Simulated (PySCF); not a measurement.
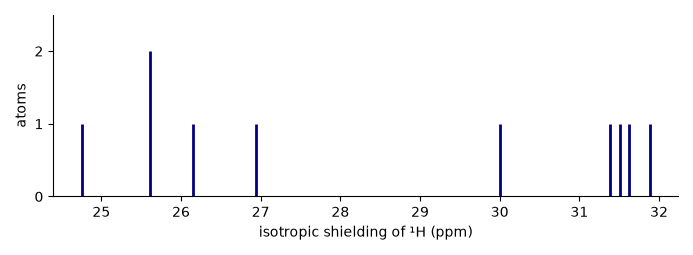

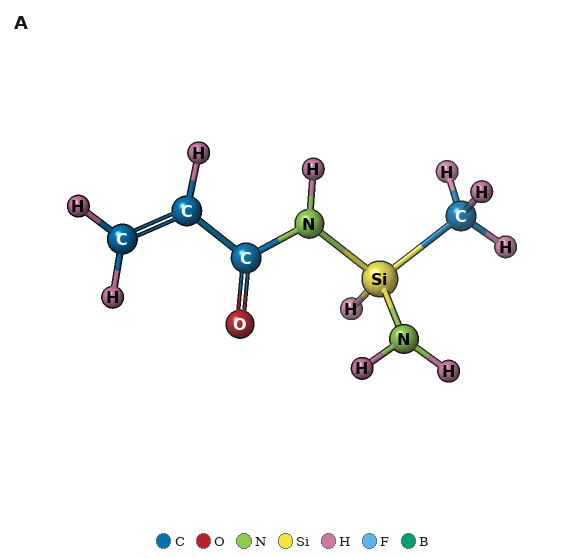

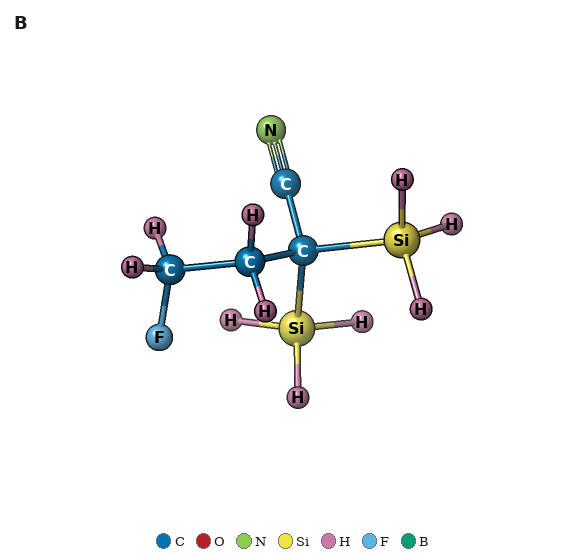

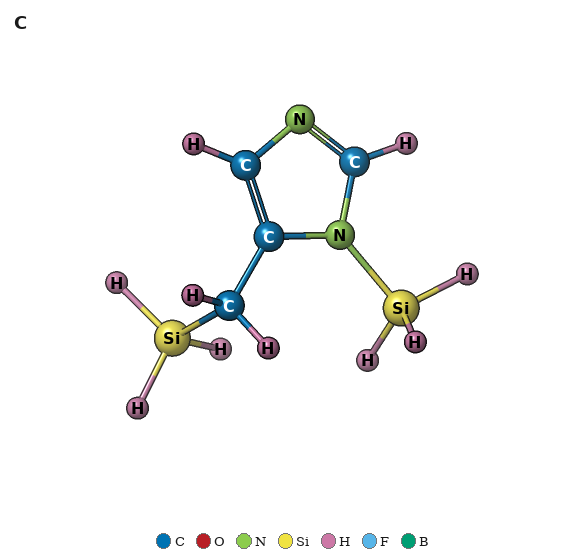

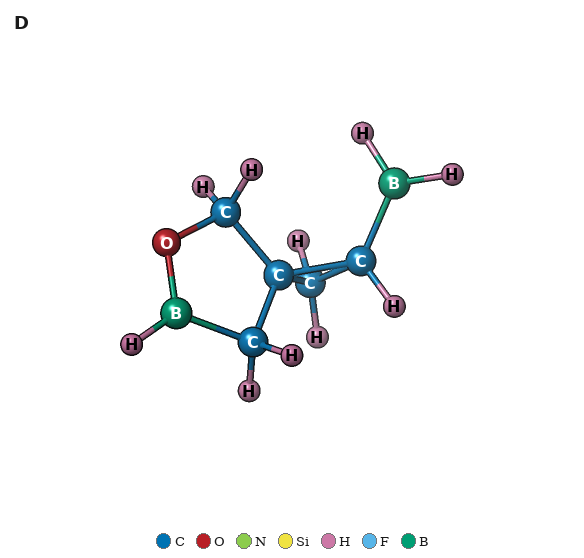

The sticks are computed shieldings of one of the molecules, for one fixed geometry (GFN2-xTB) with near-equal lines merged to their mean. Low shielding means a high chemical shift. Method: GIAO PBE0/pcSseg-1 NMR shielding, non-relativistic, gas phase (PySCF 2.14.0).

### Match the spectrum to a structure.

A, `C=CC(=O)N[Si@@H](C)N`. Its 10 H atoms give lines at 24.75, 25.61 (2 atoms), 26.15, 26.94, 30.00, 31.39, 31.51, 31.63, 31.88 ppm.

The geometry is semi-empirical. Around B, Si such bond lengths and angles can be off by a tenth of an ångström or more and by several degrees, and values that hang on the shape move with them.

Timing: 4 timed runs behind this (PBE0/pcSseg-1 NMR shielding; inputs of 18 atoms) took 30 to 58 s of wall time each, on one thread of various Arm Neoverse processors. The hosts were shared with other jobs, which can slow a run.
